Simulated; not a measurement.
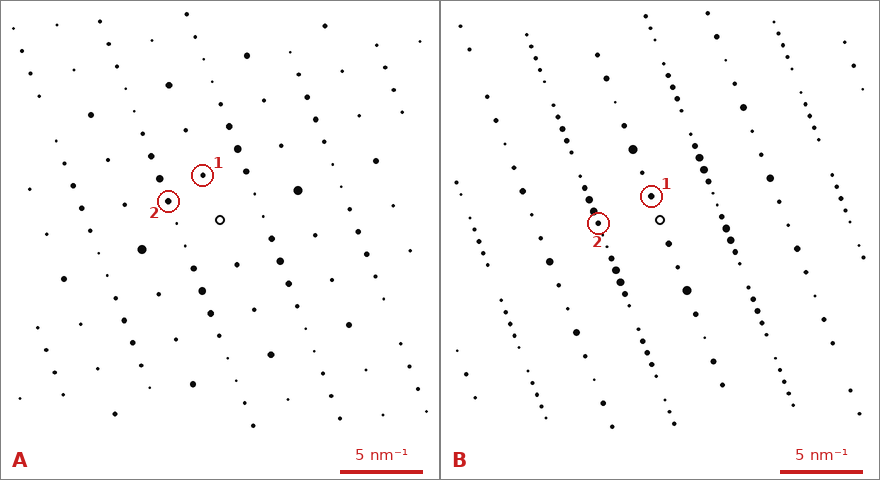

Kinematic electron diffraction patterns (120 kV, B = 0.5 Å², same scale) along [011] of the run's own cell, for the start and the end of one relaxation of Ga2W with the program, DFT PBE, scalar-relativistic, plane waves, PAW. k mesh 14×14×14. The start is a generated model structure, and the relaxation ends in the nearest stationary point of its symmetry, not necessarily the ground state. Spot 1 is -2 -2 2 and spot 2 is -1 -2 2 in both.

Start structure:

```
CELL_PARAMETERS angstrom
-1.95270 1.95270 6.78949
1.95270 -1.95270 6.78949
1.95270 1.95270 -6.78949
ATOMIC_POSITIONS crystal
Ga 0.41650 0.41650 0.00000
Ga 0.16650 0.66650 0.50000
Ga 0.33350 0.83350 0.50000
Ga 0.58350 0.58350 0.00000
W 0.00000 0.00000 0.00000
W 0.75000 0.25000 0.50000
```

Question: Which pattern belongs to the start structure, and which to the relaxed one?

Answer: A is the start: its cell gives d(1) = 3.395 Å, d(2) = 2.957 Å and an angle of 49.2°. B is the relaxed structure, with d(1) = 6.467 Å (+90.5 %), d(2) = 2.631 Å (-11.0 %) and 72.2°.

Question: Name reflections whose intensity changes strongly on relaxation.

Answer: 8 8 -8 goes from 0.69 to 13 % of the strongest spot; 9 10 -10 goes from 2.8 to 16 % of the strongest spot; 6 6 -6 goes from 30 to 100 % of the strongest spot.

Question: What did the relaxation do to the structure and the energy?

Answer: The volume changed by -4.6 % to 16.46 Å³ an atom; with the mean shift removed, the atoms moved by up to 0.12 Å relative to the cell; the space group stayed I4_1/amd (No. 141); the free energy fell by 880 meV an atom. Relaxed cell: a = 13.080 Å, b = 13.080 Å, c = 13.080 Å, α = 167.87°, β = 167.87°, γ = 17.18°.

The PBE cell relaxation behind this (6 atoms in its input) took 21 min (wall time) on one thread of Intel Xeon 6975P-C (Granite Rapids), with a peak memory of 1.1 GiB. Command: `dft run input.yaml --threads 1 --pin off --max-ram 2560MiB --backend cpu --events-out ev --progress --plain --runs-dir out`. The host was shared, and the program was a development build.
